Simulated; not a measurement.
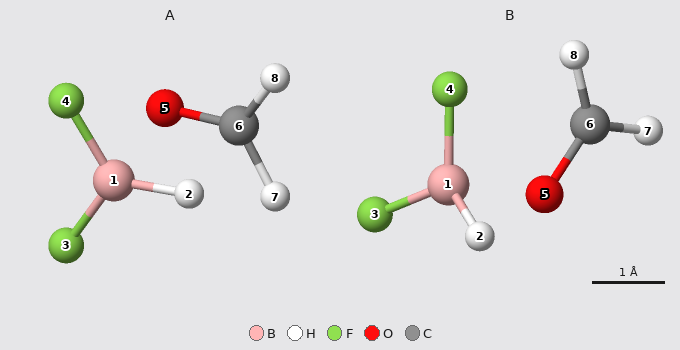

Two geometries of CH$_{3}$BF$_{2}$O (started from a transition state, displaced along its imaginary mode), drawn at one scale. One is the start of a relaxation, the other its converged end. Style: ball-and-stick. Shown at a tilt.

The calculation used RKS PBE0-D4/def2-TZVP. Set-up: force threshold 0.005 eV/Å; at most 200 steps.

### Which geometry has the lower energy?

Structure B is the relaxed one. The energy falls by 18.8 kcal/mol in 42 accepted moves (51 points after the start). Largest force component: 3.7 eV/Å at the start, 0.002 eV/Å at the end. The line search rejected the trial steps at points 5, 8, 13, 18, 20, 24, 26, 33 and more of the run, counted from 0. The largest move after the best rigid fit is that of O5, 1.51 Å. By element the largest moves are O 1.51 Å, H 1.23 Å, F 0.64 Å, C 0.17 Å, B 0.10 Å. Some distances before and after: B1–O5 2.296 → 1.828 Å, B1–C6 2.411 → 2.644 Å, B1–H2 1.132 → 1.199 Å, O5–C6 1.165 → 1.209 Å. Among the angles between lasting bonds that change: H7–C6–H8 113.2° → 119.6°, H2–B1–F4 121.5° → 117.5°, O5–C6–H7 123.0° → 119.5°. The run took about 6 core-minutes on a shared host.
